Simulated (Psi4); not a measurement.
## Excited-state calculation, with input and output: BN (part 1 of 2)

- system: BN (boron nitride), multiplicity 3
- method: EOM-CCSD/cc-pVTZ, UHF (Psi4 1.11)

The geometry comes from this level: GFN2-xTB.

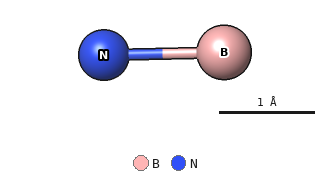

Fig. 1: The structure as given in the input (ball-and-stick view, seen at a tilt). Bond lengths as drawn: B–N 1.27 Å.

### Key numbers

- outcome: converged
- total energy: −79.274027 hartree
- SCF energy: −79.015434 hartree
- MP2 energy: −79.254924 hartree
- CCSD energy: −79.274027 hartree
- basis functions: 60
- T1 diagnostic: 0.042
- ⟨S²⟩: 2.033
- hardware: 1 thread of Intel Xeon (Granite Rapids), 12 GiB of memory available, shared host
- wall time: 21 s
- peak memory: 0.38 GiB

### The input (calc.dat)
```
memory 1600 MB

molecule m {
  0 3
  B      0.000000     0.000000     0.000000
  N      0.000000     0.000000     1.268430
  symmetry c1
}

set globals {
  reference uhf
  scf_type pk
  roots_per_irrep [1]
}

properties('eom-ccsd/cc-pVTZ', properties=['oscillator_strength'])
```

Command:
```bash
psi4 -n 1 calc.dat calc.out
```

### Output
```
Psi4 1.11 release

   => Loading Basis Set <=

    Name: CC-PVTZ
    Role: ORBITAL
    Keyword: BASIS

         ---------------------------------------------------------
                                   SCF
                              UHF Reference
                        1 Threads,   1525 MiB Core
         ---------------------------------------------------------

  ==> Geometry <==

    Molecular point group: c1
    Full point group: C_inf_v

    Geometry (in Angstrom), charge = 0, multiplicity = 3:

       Center              X                  Y                   Z               Mass
    ------------   -----------------  -----------------  -----------------  -----------------
         B            0.000000000000     0.000000000000    -0.710125130466    11.009305360000
         N            0.000000000000     0.000000000000     0.558304869534    14.003074004430

  Running in c1 symmetry.

  Rotational constants: A = ************  B =      1.69995  C =      1.69995 [cm^-1]
  Rotational constants: A = ************  B =  50963.10668  C =  50963.10668 [MHz]
  Nuclear repulsion =   14.601674805428758

  Charge       = 0
  Multiplicity = 3
  Electrons    = 12
  Nalpha       = 7
  Nbeta        = 5

  ==> Algorithm <==

  SCF Algorithm Type is PK.
  DIIS enabled.
  MOM disabled.
  Fractional occupation disabled.
  Guess Type is SAD.
  Energy threshold   = 1.00e-10
  Density threshold  = 1.00e-10
  Integral threshold = 1.00e-12

  ==> Primary Basis <==

  Basis Set: CC-PVTZ
    Blend: CC-PVTZ
    Number of shells: 20
    Number of basis functions: 60
    Number of Cartesian functions: 70
    Spherical Harmonics?: true
    Max angular momentum: 3

  ==> Integral Setup <==

  Using in-core PK algorithm.
   Calculation information:
      Number of atoms:                   2
      Number of AO shells:              20
      Number of primitives:             52
      Number of atomic orbitals:        70
      Number of basis functions:        60

      Integral cutoff                 1.00e-12
      Number of threads:                 1

  Performing in-core PK
  Using 3350730 doubles for integral storage.
  We computed 22155 shell quartets total.
  Whereas there are 22155 unique shell quartets.

  ==> DiskJK: Disk-Based J/K Matrices <==

    J tasked:                  Yes
    K tasked:                  Yes
    wK tasked:                  No
    Memory [MiB]:             1144
    Schwarz Cutoff:          1E-12

  Minimum eigenvalue in the overlap matrix is 2.4939778600E-03.
  Reciprocal condition number of the overlap matrix is 6.0792641818E-04.
    Using symmetric orthogonalization.

  ==> Pre-Iterations <==

  SCF Guess: Superposition of Atomic Densities via on-the-fly atomic UHF (no occupation information).

   -------------------------
    Irrep   Nso     Nmo
   -------------------------
     A         60      60
   -------------------------
    Total      60      60
   -------------------------

  ==> Iterations <==

                        Total Energy        Delta E     RMS |[F,P]|

   @UHF iter SAD:   -77.95299783350832   -7.79530e+01   0.00000e+00
   @UHF iter   1:   -78.94846202419239   -9.95464e-01   5.84277e-03 ADIIS/DIIS
   @UHF iter   2:   -78.98713238652614   -3.86704e-02   4.00934e-03 ADIIS/DIIS
   @UHF iter   3:   -79.01347723399424   -2.63448e-02   4.62149e-04 ADIIS/DIIS
   @UHF iter   4:   -79.01464987541699   -1.17264e-03   1.68985e-04 ADIIS/DIIS
   @UHF iter   5:   -79.01498058173956   -3.30706e-04   1.11618e-04 ADIIS/DIIS
   @UHF iter   6:   -79.01519727724447   -2.16696e-04   7.74765e-05 DIIS
   @UHF iter   7:   -79.01534397672995   -1.46699e-04   4.91479e-05 DIIS
   @UHF iter   8:   -79.01541863574064   -7.46590e-05   2.21480e-05 DIIS
   @UHF iter   9:   -79.01543372064056   -1.50849e-05   3.67770e-06 DIIS
   @UHF iter  10:   -79.01543387285957   -1.52219e-07   1.19851e-06 DIIS
   @UHF iter  11:   -79.01543388708627   -1.42267e-08   6.05850e-07 DIIS
   @UHF iter  12:   -79.01543389139024   -4.30397e-09   2.98848e-07 DIIS
   @UHF iter  13:   -79.01543389271782   -1.32758e-09   9.52574e-08 DIIS
   @UHF iter  14:   -79.01543389282818   -1.10361e-10   2.71419e-08 DIIS
   @UHF iter  15:   -79.01543389283290   -4.71800e-12   7.19394e-09 DIIS
   @UHF iter  16:   -79.01543389283323   -3.26850e-13   1.14064e-09 DIIS
   @UHF iter  17:   -79.01543389283323    0.00000e+00   2.30210e-10 DIIS
   @UHF iter  18:   -79.01543389283330   -7.10543e-14   9.99817e-11 DIIS
  Energy and wave function converged.

  ==> Post-Iterations <==

   @Spin Contamination Metric:   3.271587537E-02
   @S^2 Expected:                2.000000000E+00
   @S^2 Observed:                2.032715875E+00
   @S   Expected:                1.000000000E+00
   @S   Observed:                1.000000000E+00

    Orbital Energies [Eh]
    ---------------------

    Alpha Occupied:

       1A    -15.592286     2A     -7.689499     3A     -1.153773
       4A     -0.587759     5A     -0.520814     6A     -0.494000
       7A     -0.445594

    Alpha Virtual:

       8A      0.091405     9A      0.119872    10A      0.188621
      11A      0.244339    12A      0.290070    13A      0.298904
      14A      0.502536    15A      0.503688    16A      0.528200
      17A      0.649455    18A      0.657916    19A      0.664974
      20A      0.706188    21A      0.752172    22A      1.068948
      23A      1.149017    24A      1.316998    25A      1.318041
      26A      1.432734    27A      1.470137    28A      1.483768
      29A      1.606382    30A      1.641443    31A      1.883642
      32A      1.883654    33A      1.978488    34A      1.992029
      35A      1.993307    36A      2.067855    37A      2.084820
      38A      2.113835    39A      2.115192    40A      2.402118
      41A      2.571030    42A      2.601574    43A      2.639029
      44A      3.518471    45A      3.573872    46A      3.833873
      47A      4.278639    48A      4.278673    49A      4.568785
      50A      4.569027    51A      4.983778    52A      4.986004
      53A      4.995302    54A      4.996798    55A      5.044106
      56A      5.389588    57A      5.427672    58A      5.549630
      59A      5.848439    60A      9.484419

    Beta Occupied:

       1A    -15.576705     2A     -7.657780     3A     -1.042735
       4A     -0.518124     5A     -0.445496

    Beta Virtual:

       6A      0.004639     7A      0.006148     8A      0.152877
       9A      0.206329    10A      0.208338    11A      0.337251
      12A      0.352228    13A      0.374597    14A      0.545554
      15A      0.545662    16A      0.590236    17A      0.678111
      18A      0.689854    19A      0.692904    20A      0.749765
      21A      0.805800    22A      1.092848    23A      1.201156
      24A      1.364535    25A      1.365521    26A      1.511628
      27A      1.513602    28A      1.513806    29A      1.658676
      30A      1.671528    31A      1.916599    32A      1.916599
      33A      2.034608    34A      2.044613    35A      2.045919
      36A      2.135320    37A      2.143577    38A      2.147909
      39A      2.148008    40A      2.436242    41A      2.617127
      42A      2.621710    43A      2.679284    44A      3.571714
      45A      3.591061    46A      3.860335    47A      4.309281
      48A      4.309283    49A      4.600983    50A      4.601019
      51A      5.015400    52A      5.021712    53A      5.022571
      54A      5.051180    55A      5.056466    56A      5.424127
      57A      5.429378    58A      5.569528    59A      5.867679
      60A      9.509962

    Final Occupation by Irrep:
              A
    DOCC [     5 ]
    SOCC [     2 ]
    NA   [     7 ]
    NB   [     5 ]

  @UHF Final Energy:   -79.01543389283330

   => Energetics <=

    Nuclear Repulsion Energy =             14.6016748054287575
    One-Electron Energy =                -135.5096527454696513
    Two-Electron Energy =                  41.8925440472075863
    Total Energy =                        -79.0154338928333004

  UHF NO Occupations:
  HONO-2 :    5  A 1.9853362
  HONO-1 :    6  A 1.0000000
  HONO-0 :    7  A 1.0000000
  LUNO+0 :    8  A 0.0146638
  LUNO+1 :    9  A 0.0014490
  LUNO+2 :   10  A 0.0003526
  LUNO+3 :   11  A 0.0000006

Computation Completed

Properties will be evaluated at   0.000000,   0.000000,   0.000000 [a0]

Properties computed using the SCF density matrix

 Multipole Moments:

 ------------------------------------------------------------------------------------
     Multipole            Electronic (a.u.)      Nuclear  (a.u.)        Total (a.u.)
 ------------------------------------------------------------------------------------

 L = 1.  Multiply by 2.5417464519 to convert [e a0] to [Debye]
 Dipole X            :          0.0000000            0.0000000            0.0000000
 Dipole Y            :          0.0000000            0.0000000            0.0000000
 Dipole Z            :         -1.7012451            0.6755930           -1.0256520
 Magnitude           :                                                    1.0256520

 ------------------------------------------------------------------------------------

	total time  =          1 seconds =       0.02 minutes
 MINTS: Wrapper to libmints.

   Calculation information:
      Number of threads:                 1
      Number of atoms:                   2
      Number of AO shells:              20
      Number of SO shells:              20
      Number of primitives:             52
      Number of atomic orbitals:        70
      Number of basis functions:        60

      Number of irreps:                  1
      Integral cutoff                 1.00e-12
      Number of functions per irrep: [  60 ]

 OEINTS: Overlap, kinetic, potential, dipole, and quadrupole integrals
         stored in file 35.

      Computing two-electron integrals...done
      Computed 335921 non-zero two-electron integrals.
        Stored in file 33.

	Wfn Parameters:
	--------------------
	Wavefunction         = EOM_CCSD
	Number of irreps     = 1
	Number of MOs        = 60
	Number of active MOs = 60
	AO-Basis             = NONE
	Semicanonical        = false
	Reference            = UHF
	Print Level          = 1

	IRREP	# MOs	# FZDC	# DOCC	# SOCC	# VIRT	# FZVR
	-----	-----	------	------	------	------	------
	 A	   60	    0	    5	    2	    53	    0
	Transforming integrals...
	IWL integrals will be deleted.
	(OO|OO)...
	Presorting SO-basis two-electron integrals.
	Sorting File: SO Ints (nn|nn) nbuckets = 1
	Constructing frozen core operators
	Starting AA/AB first half-transformation.
	Sorting AA/AB half-transformed integrals.
	Starting BB first half-transformation.
	Sorting BB half-transformed integrals.
	First half integral transformation complete.
	Starting AA second half-transformation.
	Starting AB second half-transformation.
	Starting BB second half-transformation.
	Two-electron integral transformation complete.
	(OO|OV)...
	Starting AA second half-transformation.
	Starting AB second half-transformation.
	Starting BB second half-transformation.
	Two-electron integral transformation complete.
	(OO|VV)...
	Starting AA second half-transformation.
	Starting AB second half-transformation.
	Starting BB second half-transformation.
	Two-electron integral transformation complete.
	(OV|OO)...
	Starting AA/AB first half-transformation.
	Sorting AA/AB half-transformed integrals.
	Starting BB first half-transformation.
	Sorting BB half-transformed integrals.
	First half integral transformation complete.
	Starting AA second half-transformation.
	Starting AB second half-transformation.
	Starting BB second half-transformation.
	Two-electron integral transformation complete.
	(OV|OV)...
	Starting AA second half-transformation.
	Starting AB second half-transformation.
	Starting BB second half-transformation.
	Two-electron integral transformation complete.
	(OV|VV)...
	Starting AA second half-transformation.
	Starting AB second half-transformation.
	Starting BB second half-transformation.
	Two-electron integral transformation complete.
	(VV|OO)...
	Starting AA/AB first half-transformation.
	Sorting AA/AB half-transformed integrals.
	Starting BB first half-transformation.
	Sorting BB half-transformed integrals.
	First half integral transformation complete.
	Starting AA second half-transformation.
	Starting AB second half-transformation.
	Starting BB second half-transformation.
	Two-electron integral transformation complete.
	(VV|OV)...
	Starting AA second half-transformation.
	Starting AB second half-transformation.
	Starting BB second half-transformation.
	Two-electron integral transformation complete.
	(VV|VV)...
	Starting AA second half-transformation.
	Starting AB second half-transformation.
	Starting BB second half-transformation.
	Two-electron integral transformation complete.
	Frozen core energy     =      0.00000000000000

	Size of irrep 0 of <AB|CD> integrals:      1.899 (MW) /     15.191 (MB)
	Total:                                     1.899 (MW) /     15.191 (MB)

	Size of irrep 0 of <ab|cd> integrals:      2.205 (MW) /     17.642 (MB)
	Total:                                     2.205 (MW) /     17.642 (MB)

	Size of irrep 0 of <Ab|Cd> integrals:      8.497 (MW) /     67.978 (MB)
	Total:                                     8.497 (MW) /     67.978 (MB)

	Size of irrep 0 of <IA|BC> integrals:      1.042 (MW) /      8.337 (MB)
	Total:                                     1.042 (MW) /      8.337 (MB)

	Size of irrep 0 of <ia|bc> integrals:      0.832 (MW) /      6.655 (MB)
	Total:                                     0.832 (MW) /      6.655 (MB)

	Size of irrep 0 of <Ia|Bc> integrals:      1.122 (MW) /      8.978 (MB)
	Total:                                     1.122 (MW) /      8.978 (MB)

	Size of irrep 0 of <iA|bC> integrals:      0.772 (MW) /      6.180 (MB)
	Total:                                     0.772 (MW) /      6.180 (MB)

	Size of irrep 0 of tIjAb amplitudes:       0.102 (MW) /      0.816 (MB)
	Total:                                     0.102 (MW) /      0.816 (MB)

	Nuclear Rep. energy          =     14.60167480542876
	SCF energy                   =    -79.01543389283330
	One-electron energy          =   -135.50965274990816
	Two-electron (AA) energy     =     10.44126883613167
	Two-electron (BB) energy     =      5.71652575770765
	Two-electron (AB) energy     =     25.73474945780679
	Two-electron energy          =     41.89254405164611
	Reference energy             =    -79.01543389283330

	total time  =          1 seconds =       0.02 minutes
            **************************
            *                        *
            *        CCENERGY        *
            *                        *
            **************************

    Nuclear Rep. energy (wfn)     =   14.601674805428758
    SCF energy          (wfn)     =  -79.015433892833300
    Reference energy    (file100) =  -79.015433892833300

    Input parameters:
    -----------------
    Wave function   =     EOM_CCSD
    Reference wfn   =     UHF
    Brueckner       =     No
    Memory (Mbytes) =     1600.0
    Maxiter         =     50
    R_Convergence   =     1.0e-07
    E_Convergence   =     1.0e-08
    Restart         =     Yes
    DIIS            =     Yes
    AO Basis        =     NONE
    ABCD            =     NEW
    Cache Level     =     2
    Cache Type      =     LRU
    Print Level     =     1
    Num. of threads =     1
    # Amps to Print =     10
    Print MP2 Amps? =     No
    Analyze T2 Amps =     No
    Print Pair Ener =     No
    Local CC        =     No
    SCS-MP2         =     False
    SCSN-MP2        =     False
    SCS-CCSD        =     False
```
